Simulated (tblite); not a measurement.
## Geometry relaxation, with input and output: GePH3O4

GePH3O4, multiplicity 3, SMILES O=P(O)(O)[O][GeH], computed with GFN2-xTB geometry optimisation, gas phase (tblite 0.8.0).

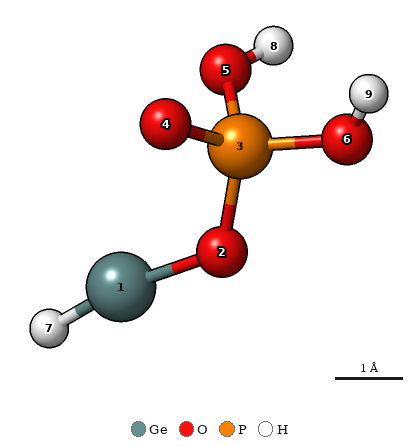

Fig. 1: The starting structure (ball-and-stick view, seen at a tilt; atoms are numbered from 1 in the order of the input). Sticks mark near contacts.

Input
```
{"job": {"kind": "relax", "xc": "GFN2-xTB", "basis": "xTB"}, "charge": 0, "multiplicity": 3}
Ge    -0.850847    -3.196772     0.500792
O     -1.314280    -1.386683     0.474172
P     -0.293854    -0.096933     1.004409
O      1.056027     0.053486    -0.061074
O      0.282397    -0.441591     2.592300
O     -1.186389     1.373242     1.009936
H     -0.731431    -4.696675     0.498834
H     -0.136406    -0.122432     3.422401
H     -0.796035     2.277327     1.021797
```

The first line tells a small driver script what to run in tblite; the rest is the geometry in Å.

Run on 1 CPU thread, shared host.

Launch command:
```bash
OMP_NUM_THREADS=1 python <driver script> task.json out
```

Log
```
step      E/eV     max force
  0    -603.31422    7.688
  1    -604.91754    4.143
  2    -604.69226   18.530
  3    -605.84609    1.708
  4    -606.05467    0.919
  5    -606.19174    1.136
  6    -606.28809    0.985
  7    -606.40441    0.957
  8    -606.43314    0.691
  9    -606.45255    0.455
 10    -606.46652    0.542
 11    -606.48317    0.627
 12    -606.49788    0.545
 13    -606.51198    0.451
 14    -606.52642    0.546
 15    -606.53769    0.526
 16    -606.54335    0.282
 17    -606.54548    0.147
 18    -606.54702    0.147
 19    -606.54871    0.201
 20    -606.55131    0.200
 21    -606.55436    0.214
 22    -606.55832    0.260
 23    -606.56335    0.316
 24    -606.57007    0.440
 25    -606.57575    0.307
 26    -606.57912    0.177
 27    -606.58148    0.214
 28    -606.58306    0.413
 29    -606.58648    0.268
 30    -606.58861    0.180
 31    -606.58961    0.158
 32    -606.59062    0.123
 33    -606.59262    0.156
 34    -606.59751    0.220
 35    -606.59797    1.126
 36    -606.61027    0.694
 37    -606.62693    0.293
 38    -606.62229    1.426
 39    -606.63943    0.645
 40    -606.65589    0.298
 41    -606.67763    0.372
 42    -606.69785    1.220
 43    -606.72907    0.509
 44    -606.75864    0.417
 45    -606.76630    0.417
 46    -606.78810    0.333
 47    -606.80555    0.437
 48    -606.83571    0.537
 49    -606.86054    0.608
 50    -606.88793    0.385
 51    -606.91432    0.351
 52    -606.92324    0.226
 53    -606.92767    0.145
 54    -606.92820    0.127
 55    -606.92885    0.149
 56    -606.92991    0.199
 57    -606.93089    0.206
 58    -606.93333    0.179
 59    -606.93607    0.200
 60    -606.93835    0.143
 61    -606.94045    0.097
 62    -606.94089    0.080
 63    -606.94117    0.047
 64    -606.94149    0.103
 65    -606.94205    0.053
 66    -606.94343    0.094
 67    -606.94419    0.099
 68    -606.94482    0.087
 69    -606.94565    0.065
 70    -606.94634    0.135
 71    -606.94671    0.083
 72    -606.94701    0.062
 73    -606.94717    0.039
 74    -606.94743    0.055
 75    -606.94776    0.082
 76    -606.94806    0.080
 77    -606.94822    0.042
 78    -606.94828    0.022
 79    -606.94830    0.016
 80    -606.94832    0.015
 81    -606.94835    0.019
 82    -606.94840    0.025
 83    -606.94849    0.025
 84    -606.94858    0.030
 85    -606.94865    0.037
 86    -606.94869    0.034
 87    -606.94873    0.035
 88    -606.94879    0.023
 89    -606.94887    0.030
 90    -606.94898    0.041
 91    -606.94909    0.031
 92    -606.94914    0.016
 93    -606.94916    0.020
 94    -606.94918    0.014
 95    -606.94920    0.011
 96    -606.94921    0.017
 97    -606.94923    0.022
 98    -606.94928    0.031
 99    -606.94940    0.044
100    -606.94969    0.069
101    -606.95026    0.114
102    -606.95111    0.125
103    -606.95283    0.138
104    -606.95135    0.121
105    -606.95436    0.066
106    -606.95463    0.059
107    -606.95503    0.049
108    -606.95537    0.029
109    -606.95566    0.037
110    -606.95618    0.058
111    -606.95681    0.116
112    -606.95734    0.314
113    -606.96076    0.575
114    -606.96582    0.855
115    -606.98229    1.087
116    -607.00629    1.232
117    -607.05194    1.193
118    -607.10499    1.056
119    -607.15466    0.786
120    -607.20170    0.581
121    -607.23515    0.717
122    -607.25265    0.569
123    -607.27137    0.325
124    -607.27610    0.199
125    -607.27875    0.231
126    -607.27976    0.292
127    -607.28188    0.169
128    -607.28285    0.148
129    -607.28397    0.158
130    -607.28506    0.094
131    -607.28617    0.102
132    -607.28731    0.112
133    -607.28804    0.065
134    -607.28830    0.045
135    -607.28846    0.059
136    -607.28859    0.036
137    -607.28878    0.043
138    -607.28905    0.049
139    -607.28941    0.080
140    -607.28980    0.089
141    -607.29018    0.068
142    -607.29052    0.043
143    -607.29073    0.038
144    -607.29082    0.025
145    -607.29088    0.037
146    -607.29097    0.031
147    -607.29122    0.053
148    -607.29144    0.060
149    -607.29167    0.046
150    -607.29178    0.035
151    -607.29183    0.024
152    -607.29186    0.017
153    -607.29187    0.014
154    -607.29189    0.022
155    -607.29191    0.025
156    -607.29194    0.023
157    -607.29195    0.012
158    -607.29196    0.012
159    -607.29197    0.010
160    -607.29197    0.005
```

Trajectory as extended XYZ (Å, eV, eV/Å), 12 of the 28 frames kept, from step=0 to step=160
```
9
Properties=species:S:1:pos:R:3:forces:R:3 step=0 energy=-603.31422
Ge   -0.8508   -3.1968    0.5008    0.0540   1.9920  -0.0330
O    -1.3143   -1.3867    0.4742    1.2720   3.0910   1.4500
P    -0.2939   -0.0969    1.0044    4.9050   1.1030  -3.8780
O     1.0560    0.0535   -0.0611   -5.9340  -0.7520   4.8300
O     0.2824   -0.4416    2.5923   -1.3450   0.5990  -1.5600
O    -1.1864    1.3732    1.0099    0.6670  -1.6280   0.5830
H    -0.7314   -4.6967    0.4988    0.1570  -2.7550  -0.0090
H    -0.1364   -0.1224    3.4224    0.0490  -0.1750  -1.2230
H    -0.7960    2.2773    1.0218    0.1760  -1.4740  -0.1600
9
Properties=species:S:1:pos:R:3:forces:R:3 step=12 energy=-606.49788
Ge   -0.8688   -2.9055    0.4887   -0.0100  -0.2320  -0.0530
O    -1.3105   -1.1092    0.6280    0.1420   0.0370   0.1850
P    -0.2071   -0.0504    0.9998    0.3910   0.3310  -0.1850
O     0.9151    0.1251    0.0840   -0.2240  -0.1430   0.0070
O     0.3113   -0.4006    2.4791   -0.2070  -0.0380  -0.0750
O    -1.1446    1.2293    1.1804   -0.1130   0.2040   0.2830
H    -0.6903   -5.0663    0.5009    0.0330   0.0010   0.0050
H    -0.2796   -0.0955    3.1661   -0.0980  -0.0780  -0.0380
H    -0.6965    2.0361    0.9366    0.0860  -0.0820  -0.1290
9
Properties=species:S:1:pos:R:3:forces:R:3 step=30 energy=-606.58861
Ge   -0.8936   -2.8673    0.4313   -0.0100   0.0280  -0.0580
O    -1.3127   -1.0648    0.7693    0.0060  -0.0310   0.0300
P    -0.1788    0.0017    1.0693    0.0580   0.0030  -0.0320
O     0.8813    0.1226    0.0784   -0.0260  -0.0370   0.0070
O     0.3403   -0.3848    2.5243   -0.0080   0.0340   0.0130
O    -1.0200    1.3460    1.3041    0.0740   0.0440  -0.0670
H    -0.6532   -5.0234    0.4978   -0.0010   0.0500   0.0130
H    -0.3612   -0.3337    3.1727   -0.0260   0.0360  -0.0150
H    -0.7730    1.9665    0.6164   -0.0670  -0.1270   0.1080
9
Properties=species:S:1:pos:R:3:forces:R:3 step=42 energy=-606.69785
Ge   -0.9775   -2.6705   -0.0458   -0.0560   0.1260   0.0390
O    -1.2614   -1.1247    1.0341    0.0730  -0.2210  -0.1830
P    -0.0701   -0.0760    1.1670   -0.1380  -0.0480   0.0330
O     0.9442   -0.1979    0.1207   -0.1030   0.0620   0.3130
O     0.3942   -0.2474    2.6745    0.2510  -0.0990  -0.3020
O    -0.8039    1.3434    1.2751   -0.5600   0.3200  -1.0360
H    -0.6397   -4.5164    0.6020   -0.0060   0.2410   0.0390
H    -0.3774   -0.4167    3.2100   -0.0360   0.0910   0.1320
H    -1.1793    1.6692    0.4261    0.5760  -0.4720   0.9640
9
Properties=species:S:1:pos:R:3:forces:R:3 step=60 energy=-606.93835
Ge   -1.0514   -2.6504   -0.2670    0.0080  -0.0460  -0.0090
O    -1.1813   -1.3505    1.0233   -0.0590   0.0140  -0.0060
P    -0.0856   -0.2137    1.1824    0.0720   0.0490  -0.0350
O     0.9372   -0.2227    0.1432   -0.0590  -0.0400   0.0970
O     0.4213   -0.3847    2.6707    0.0770   0.0590  -0.1010
O    -0.9341    1.1397    1.2953   -0.1000   0.0140  -0.0610
H    -0.6630   -3.9160    0.7005    0.0010   0.0180  -0.0160
H    -0.2565   -0.1145    3.2879   -0.0350  -0.0180   0.0360
H    -1.1575    1.4758    0.4273    0.0950  -0.0500   0.0950
9
Properties=species:S:1:pos:R:3:forces:R:3 step=72 energy=-606.94701
Ge   -1.0507   -2.6683   -0.2516    0.0020  -0.0050   0.0240
O    -1.1901   -1.3660    1.0424   -0.0060  -0.0010   0.0330
P    -0.1192   -0.2022    1.1790    0.0020  -0.0050  -0.0030
O     0.8871   -0.1920    0.1260    0.0230  -0.0040   0.0060
O     0.4323   -0.3494    2.6541    0.0430  -0.0110  -0.0430
O    -1.0000    1.1304    1.2784   -0.0030  -0.0220  -0.0020
H    -0.6436   -3.9322    0.7146    0.0000   0.0230  -0.0130
H    -0.2469   -0.1889    3.3074   -0.0530  -0.0010  -0.0040
H    -1.0397    1.5315    0.4132   -0.0080   0.0260   0.0030
9
Properties=species:S:1:pos:R:3:forces:R:3 step=90 energy=-606.94898
Ge   -1.0995   -2.6751   -0.2268   -0.0060   0.0070   0.0000
O    -1.1792   -1.3729    1.0660   -0.0190   0.0010  -0.0080
P    -0.1169   -0.1980    1.1734   -0.0280  -0.0190   0.0230
O     0.8902   -0.1884    0.1222    0.0100   0.0120  -0.0120
O     0.4324   -0.3330    2.6498    0.0280   0.0030   0.0200
O    -1.0140    1.1253    1.2626    0.0170  -0.0120  -0.0200
H    -0.6046   -3.9165    0.7128    0.0100  -0.0030  -0.0010
H    -0.2719   -0.2391    3.2905   -0.0080   0.0040  -0.0030
H    -1.0071    1.5606    0.4131   -0.0050   0.0050   0.0010
9
Properties=species:S:1:pos:R:3:forces:R:3 step=102 energy=-606.95111
Ge   -1.2221   -2.6687   -0.1881    0.0150   0.0240   0.0270
O    -1.2399   -1.3586    1.1006    0.0620   0.0760   0.0140
P    -0.1294   -0.2217    1.1851   -0.1060   0.0230   0.0020
O     0.8801   -0.2770    0.1365   -0.0210  -0.0010   0.0060
O     0.4100   -0.3407    2.6643   -0.0210  -0.0520   0.1010
O    -0.9645    1.1460    1.2552    0.0280  -0.1070  -0.0580
H    -0.4305   -3.8470    0.6256   -0.0010   0.0030  -0.0150
H    -0.2972   -0.2091    3.2980    0.0570  -0.0060  -0.0510
H    -0.9774    1.5397    0.3864   -0.0130   0.0390  -0.0260
9
Properties=species:S:1:pos:R:3:forces:R:3 step=120 energy=-607.20170
Ge   -1.3627   -2.9510    0.2781   -0.2880  -0.2270   0.0310
O    -1.5737   -1.3407    1.4072    0.0460   0.2800   0.0250
P    -0.3248   -0.4443    1.3130    0.0710  -0.5660   0.1130
O     0.6283   -0.9149    0.2605   -0.0280   0.2370   0.0320
O     0.3513   -0.3803    2.7350    0.2140  -0.2230  -0.1470
O    -0.7877    1.0675    1.1349    0.0750  -0.1590  -0.3520
H     0.1395   -2.5182   -0.1927    0.2210   0.2620   0.0150
H    -0.2744    0.0106    3.3310   -0.1690   0.1340   0.3950
H    -0.7666    1.2343    0.1966   -0.1420   0.2620  -0.1110
9
Properties=species:S:1:pos:R:3:forces:R:3 step=132 energy=-607.28731
Ge   -1.3945   -2.9832    0.2823   -0.0010   0.0050   0.0120
O    -1.5547   -1.3142    1.4059   -0.0470   0.0280  -0.0290
P    -0.2905   -0.4595    1.3195   -0.0450  -0.0210   0.0400
O     0.6934   -0.9434    0.2980    0.0730  -0.0190  -0.0590
O     0.3709   -0.3709    2.7463   -0.0430   0.0370   0.0530
O    -0.7086    1.0528    1.0479   -0.0080   0.0190   0.0460
H     0.1112   -2.3144   -0.1820    0.0130   0.0100   0.0290
H    -0.2672   -0.1118    3.4131    0.0680  -0.0360  -0.0810
H    -0.9308    1.2075    0.1325   -0.0100  -0.0230  -0.0100
9
Properties=species:S:1:pos:R:3:forces:R:3 step=150 energy=-607.29178
Ge   -1.3673   -3.0081    0.3618    0.0010  -0.0070  -0.0050
O    -1.5913   -1.2483    1.3303   -0.0060   0.0080  -0.0010
P    -0.2912   -0.4451    1.2876   -0.0060   0.0060   0.0110
O     0.6942   -0.9437    0.2724    0.0100  -0.0070  -0.0070
O     0.3621   -0.4134    2.7204    0.0250  -0.0110  -0.0210
O    -0.6560    1.0852    1.0509   -0.0070   0.0000   0.0270
H     0.1367   -2.3430   -0.1192   -0.0010   0.0000   0.0050
H    -0.2702   -0.1592    3.3903   -0.0160   0.0090   0.0150
H    -0.9879    1.2384    0.1691   -0.0010   0.0030  -0.0240
9
Properties=species:S:1:pos:R:3:forces:R:3 step=160 energy=-607.29197
Ge   -1.3640   -3.0133    0.3639    0.0000   0.0000   0.0000
O    -1.5942   -1.2523    1.3310   -0.0020  -0.0020   0.0010
P    -0.2965   -0.4456    1.2875   -0.0030   0.0000   0.0010
O     0.6874   -0.9385    0.2678    0.0040   0.0010  -0.0040
O     0.3625   -0.4176    2.7179    0.0030  -0.0010  -0.0030
O    -0.6670    1.0844    1.0568    0.0020   0.0000   0.0000
H     0.1376   -2.3427   -0.1164    0.0000   0.0000   0.0010
H    -0.2654   -0.1553    3.3895   -0.0030   0.0020   0.0030
H    -0.9712    1.2438    0.1656    0.0000  -0.0010   0.0010
```

Key numbers

| quantity | value |
| --- | --- |
| outcome | converged |
| total energy | −607.2920 eV |
| wall time | 1.2 s |
| peak memory | 0.18 GiB |

Hardware used: one thread of Intel Xeon 6975P-C. The machine was shared with other jobs.
